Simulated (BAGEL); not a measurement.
# HF/STO-3G (density fitting with qzvpp-jkfit) run of CH4AlClS (SMILES C[S][AlH][Cl])

Aim: the energy change on altering one bond length of CH4AlClS at HF/STO-3G (density fitting with qzvpp-jkfit), from 2 runs. 

The results are computed with BAGEL 1.2.2.

**1. Starting point**

CH4AlClS has 8 atoms, charge 0, and is taken as a singlet. As SMILES, `C[S][AlH][Cl]`. The shape is that of a PBE0-D4/def2-TZVP optimisation. This is one conformer, not always the lowest.

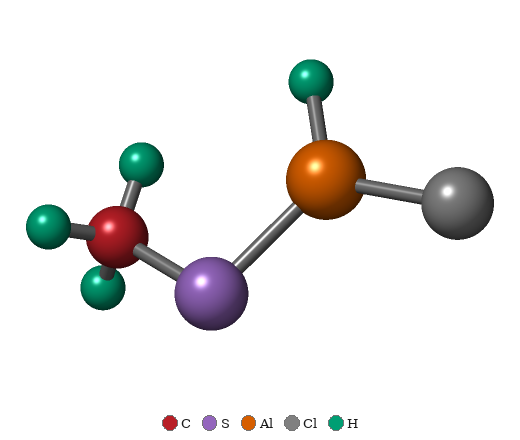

The structure, seen from a chosen angle (carbon red, sulfur purple, aluminium orange, chlorine grey, hydrogen teal).

**2. A single-point energy at HF/STO-3G (density fitting with qzvpp-jkfit)**

The input, input.json:

```json
{ "bagel": [

{
  "title": "molecule",
  "basis": "sto-3g",
  "df_basis": "qzvpp-jkfit",
  "angstrom": true,
  "geometry": [
    { "atom": "C", "xyz": [      -1.003900,       0.824800,      -0.567300 ] },
    { "atom": "S", "xyz": [      -0.818100,      -0.960900,      -0.245100 ] },
    { "atom": "Al", "xyz": [       1.154600,      -0.986000,       0.629500 ] },
    { "atom": "Cl", "xyz": [       1.941400,      -2.829900,       1.225800 ] },
    { "atom": "H", "xyz": [      -0.123700,       1.389800,      -0.258700 ] },
    { "atom": "H", "xyz": [      -1.163400,       0.971100,      -1.634500 ] },
    { "atom": "H", "xyz": [      -1.870600,       1.189500,      -0.018200 ] },
    { "atom": "H", "xyz": [       1.975600,       0.344400,       0.812700 ] }
  ]
},

{ "title": "hf" },

{ "title": "print", "file": "orbitals.molden", "orbitals": true }

]}
```

The run is started by

```
$ BAGEL_NUM_THREADS=1 BAGEL input.json > input.out
```

Log:

```text
* using 1 threads per process

  ===============================================================
  ===============================================================

  *** Geometry ***

  { "atom" : "C", "xyz" : [     -1.897096,      1.558646,     -1.072042 ] },
  { "atom" : "S", "xyz" : [     -1.545985,     -1.815838,     -0.463172 ] },
  { "atom" : "Al", "xyz" : [      2.181878,     -1.863270,      1.189583 ] },
  { "atom" : "Cl", "xyz" : [      3.668714,     -5.347736,      2.316426 ] },
  { "atom" : "H", "xyz" : [     -0.233759,      2.626341,     -0.488872 ] },
  { "atom" : "H", "xyz" : [     -2.198507,      1.835113,     -3.088757 ] },
  { "atom" : "H", "xyz" : [     -3.534922,      2.247829,     -0.034393 ] },
  { "atom" : "H", "xyz" : [      3.733343,      0.650822,      1.535780 ] },

  Number of auxiliary basis functions:      531

  Since a DF basis is specified, we compute 2- and 3-index integrals:
    o Being stored without compression. Storage requirement is 0.006 GB

  Number of basis functions:       36
  Number of electrons      :       56

    * METHOD: MOLECULE                             0.23

  *** RHF ***

  === Nuclear Repulsion ===
   240.8944821599

      * DIIS with orbital gradients will be used.

  === RHF iteration (sto-3g) ===
      0      -1126.55713787          0.01150615           0.04
      1      -1126.63307371          0.00284994           0.04
      2      -1126.63723659          0.00061420           0.04
      3      -1126.63753761          0.00010004           0.04
      4      -1126.63754414          0.00002154           0.04
      5      -1126.63754455          0.00000482           0.04
      6      -1126.63754457          0.00000056           0.04
      7      -1126.63754457          0.00000010           0.04
      8      -1126.63754457          0.00000003           0.04
      9      -1126.63754457          0.00000001           0.04
    * SCF iteration converged.

    * Permanent dipole moment:
           (    0.121536,    -1.249287,     0.222344) a.u.

    * METHOD: HF                                   0.50

    * METHOD: PRINT                                0.00

  ===============================================================
```

Run time: 0.87 s. Hardware: 1 thread of Arm Neoverse V1, shared host.

**3. The distorted shape at the same level**

The input, input.json:

```json
{ "bagel": [

{
  "title": "molecule",
  "basis": "sto-3g",
  "df_basis": "qzvpp-jkfit",
  "angstrom": true,
  "geometry": [
    { "atom": "C", "xyz": [      -1.135941,       0.740043,      -0.613594 ] },
    { "atom": "S", "xyz": [      -0.950141,      -1.045657,      -0.291394 ] },
    { "atom": "Al", "xyz": [       1.022559,      -1.070757,       0.583206 ] },
    { "atom": "Cl", "xyz": [       1.809359,      -2.914657,       1.179506 ] },
    { "atom": "H", "xyz": [      -0.123700,       1.389800,      -0.258700 ] },
    { "atom": "H", "xyz": [      -1.295441,       0.886343,      -1.680794 ] },
    { "atom": "H", "xyz": [      -2.002641,       1.104743,      -0.064494 ] },
    { "atom": "H", "xyz": [       1.843559,       0.259643,       0.766406 ] }
  ]
},

{
  "title": "hf"
},

{
  "title": "print",
  "file": "orbitals.molden",
  "orbitals": true
}

]}
```

The run is started by

```
$ BAGEL_NUM_THREADS=1 BAGEL input.json > input.out
```

Log:

```text
* using 1 threads per process

  ===============================================================
  ===============================================================

  *** Geometry ***

  { "atom" : "C", "xyz" : [     -2.146617,      1.398479,     -1.159525 ] },
  { "atom" : "S", "xyz" : [     -1.795506,     -1.976005,     -0.550655 ] },
  { "atom" : "Al", "xyz" : [      1.932356,     -2.023437,      1.102100 ] },
  { "atom" : "Cl", "xyz" : [      3.419193,     -5.507903,      2.228943 ] },
  { "atom" : "H", "xyz" : [     -0.233759,      2.626341,     -0.488872 ] },
  { "atom" : "H", "xyz" : [     -2.448029,      1.674946,     -3.176240 ] },
  { "atom" : "H", "xyz" : [     -3.784443,      2.087662,     -0.121876 ] },
  { "atom" : "H", "xyz" : [      3.483822,      0.490654,      1.448297 ] },

  Number of auxiliary basis functions:      531

  Since a DF basis is specified, we compute 2- and 3-index integrals:
    o Being stored without compression. Storage requirement is 0.006 GB

  Number of basis functions:       36
  Number of electrons      :       56

    * METHOD: MOLECULE                             0.23

  *** RHF ***

  === Nuclear Repulsion ===
   240.3136080840

      * DIIS with orbital gradients will be used.

  === RHF iteration (sto-3g) ===
      0      -1126.53721907          0.01164724           0.04
      1      -1126.61402269          0.00302608           0.04
      2      -1126.61848693          0.00065708           0.04
      3      -1126.61882109          0.00012386           0.04
      4      -1126.61883021          0.00002492           0.04
      5      -1126.61883078          0.00000567           0.04
      6      -1126.61883081          0.00000061           0.04
      7      -1126.61883081          0.00000010           0.04
      8      -1126.61883081          0.00000003           0.04
      9      -1126.61883081          0.00000001           0.04
    * SCF iteration converged.

    * Permanent dipole moment:
           (    0.133728,    -1.231009,     0.225166) a.u.

    * METHOD: HF                                   0.51

    * METHOD: PRINT                                0.00

  ===============================================================
```

It took 0.87 s on 1 thread of Arm Neoverse V1, shared host.

**4. What came out**

At HF/STO-3G (density fitting with qzvpp-jkfit):

```
                                                         quantity           value
                                        first shape: total energy  -1126.63754 Eh
                                       first shape: dipole moment          3.24 D
                                         first shape: HOMO energy        -7.06 eV
                                         first shape: LUMO energy         7.75 eV
                                       first shape: HOMO–LUMO gap        14.81 eV
                                    distorted shape: total energy  -1126.61883 Eh
                                   distorted shape: dipole moment          3.20 D
                                     distorted shape: HOMO energy        -7.07 eV
                                     distorted shape: LUMO energy         7.75 eV
                                   distorted shape: HOMO–LUMO gap        14.82 eV
energy change with the C1–H5 bond stretched from 1.091 to 1.254 Å        0.509 eV
```

**Reading.** With the C1–H5 bond stretched from 1.091 to 1.254 Å the energy rises by 0.51 eV (11.7 kcal/mol). The first shape isn't relaxed at this level, so the change isn't measured from a minimum. The minimal basis adds a large error of its own.
